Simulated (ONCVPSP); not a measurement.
# Ce: pseudopotential generation

Cerium (Ce, Z = 58), core [Kr] 4d10 5s2, reference valence 5p6 5d2 6s2, valence charge 10. Level asked for: ONCV potential, PW91, scalar-relativistic, made with ONCVPSP 4.0.1.

**The input**
```
# ATOM AND REFERENCE CONFIGURATION
# atsym  z   nc   nv     iexc    psfile
  Ce 58.00   10    3  -109134      upf
#
#   n    l    f
    1    0    2.00
    2    0    2.00
    2    1    6.00
    3    0    2.00
    3    1    6.00
    3    2   10.00
    4    0    2.00
    4    1    6.00
    4    2   10.00
    5    0    2.00
    5    1    6.00
    5    2    2.00
    6    0    2.00
#
# PSEUDOPOTENTIAL AND OPTIMIZATION
# lmax
    3
#
#   l,   rc,      ep,       ncon, nbas, qcut
    0    3.10    0.00    4    9    2.20
    1    2.30    0.00    4    8    5.30
    2    2.50    0.00    4    8    3.90
    3    2.90    0.16    3    6    4.30
#
# LOCAL POTENTIAL
# lloc, lpopt,  rc(5),   dvloc0
    4    5    2.00    3.00
#
# VANDERBILT-KLEINMAN-BYLANDER PROJECTORs
# l, nproj, debl
    0    2    3.70
    1    2    1.20
    2    2    1.10
    3    2    2.00
#
# MODEL CORE CHARGE
# icmod, fcfact, rcfact
    0    0.00    0.00
#
# LOG DERIVATIVE ANALYSIS
# epsh1, epsh2, depsh
   -2.00    5.00    0.02
#
# OUTPUT GRID
# rlmax, drl
    6.00    0.01
#
# TEST CONFIGURATIONS
# ncnf
    4
# nvcnf
#   n    l    f
    4
    5    1    6.00
    5    2    1.00
    6    0    2.00
    4    3    1.00
#
    4
    5    1    6.00
    5    2    1.00
    6    0    1.00
    4    3    1.00
#
    4
    5    1    6.00
    5    2    1.00
    6    0    0.00
    4    3    1.00
#
    4
    5    1    6.00
    5    2    0.00
    6    0    1.00
    4    3    2.00
#
```

Hardware: 1 CPU thread, shared host.

Launched with:
```bash
oncvpsp.x < Ce.dat > Ce.out
```

**Output (extracts)**
```
ONCVPSP  (Optimized Norm-Conservinng Vanderbilt PSeudopotential)
scalar-relativistic version 4.0.1

#   n    l    f        energy (Ha)
    1    0    2.00    -1.4803650E+03
    2    0    2.00    -2.3728290E+02
    2    1    6.00    -2.1254365E+02
    3    0    2.00    -5.1372861E+01
    3    1    6.00    -4.3506210E+01
    3    2   10.00    -3.2326812E+01
    4    0    2.00    -1.0632730E+01
    4    1    6.00    -8.0554578E+00
    4    2   10.00    -4.3427492E+00
    5    0    2.00    -1.6148699E+00
    5    1    6.00    -9.4898361E-01
    5    2    2.00    -1.5093147E-01
    6    0    2.00    -1.4809099E-01

Reference configufation results
  iterations    25
  all-electron total energy (Ha)   -8.86140539D+03

Begin loop to  construct optimized pseudo wave functions
and semi-local pseudopoentials for all angular momenta

   Wellstate for l =  0  n =  9
     eigenvalue =   3.5519
     asymptotic potential =   4.0519
     half-point radius =  4.8488

Calculating optimized projector #   1

 for l=   0

    Fraction of norm inside rc  0.228206
    Optimizing pswf for qcut=   2.20 a_B^-1,  ecut=   2.41 Ha
    Residual kinetic energy error=  1.27D-04 Ha
 ERROR pspot:  first pseudo wave function has node,          program will stop
 ERROR pspot: try changing psp parameters for this l
```

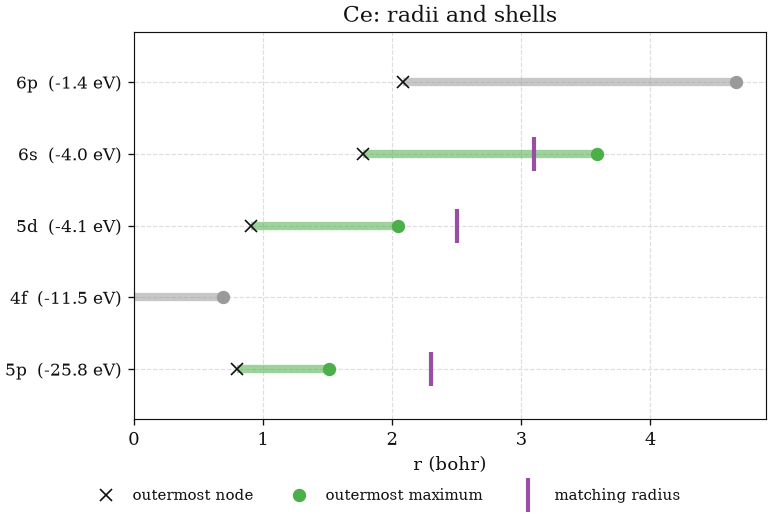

Fig. 1: Outer shells of the all-electron reference atom: each bar runs from the outermost node (or the nucleus) to the outermost maximum of u(r); the tick is the radius chosen for the pseudo-wave. Shells without a tick have no pseudo-wave of their own. Levels, nodes and maxima are from ld1.x, scalar-relativistic.

- Radii against the shells: 5p: 2.30 bohr, outside the maximum; 5d: 2.50 bohr, outside the maximum; 6s: 3.10 bohr, between node and maximum.

**What the run reported**

| quantity | value |
| --- | --- |
| outcome | ended with an error |
| wall time | 0.51 s |

**Diagnosis**

The generator stopped with the message “ERROR pspot: first pseudo wave function has node, program will stop”. In words: the optimised pseudo-wave of the first projector has a node, so the radial equation cannot be inverted for a potential. It was at work on the s channel when it stopped.
